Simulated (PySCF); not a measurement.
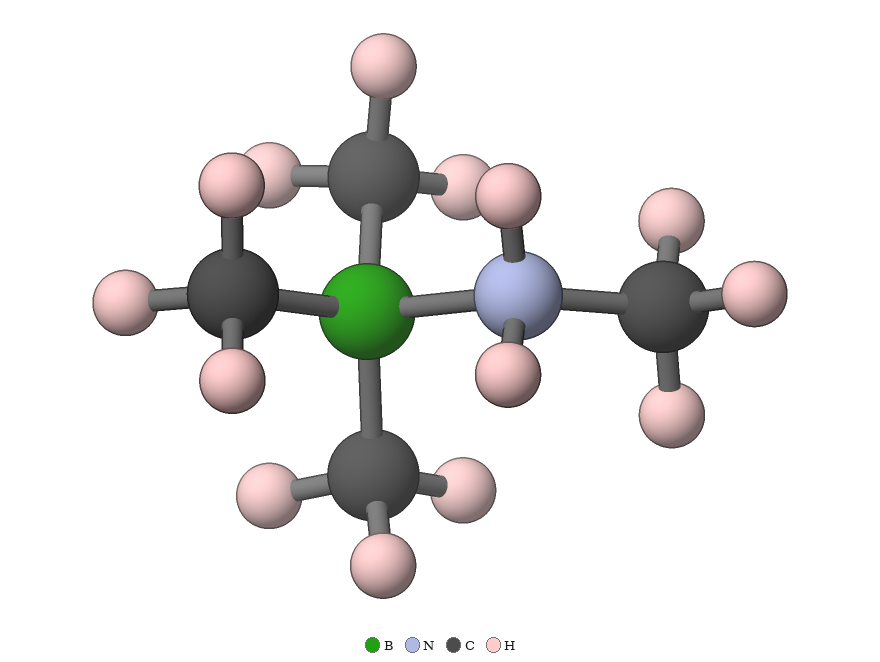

Ball-and-stick drawing of a structure.

The geometry was computed by an optimisation with PBE0-D3(BJ)/def2-SVP. No frequency run is at hand to confirm it as a minimum.

What does the picture show?

Formula C4H14BN. The point group is Cs. Coordination: 1 B tetrahedral; 1 N tetrahedral; 4 C tetrahedral.

The PBE0-D3(BJ)/def2-SVP geometry optimisation behind this (20 atoms in its input) took 1.7 min of wall time on one thread of Intel Xeon Platinum 8259CL, with a peak memory of 0.64 GiB. The host was shared with other jobs.
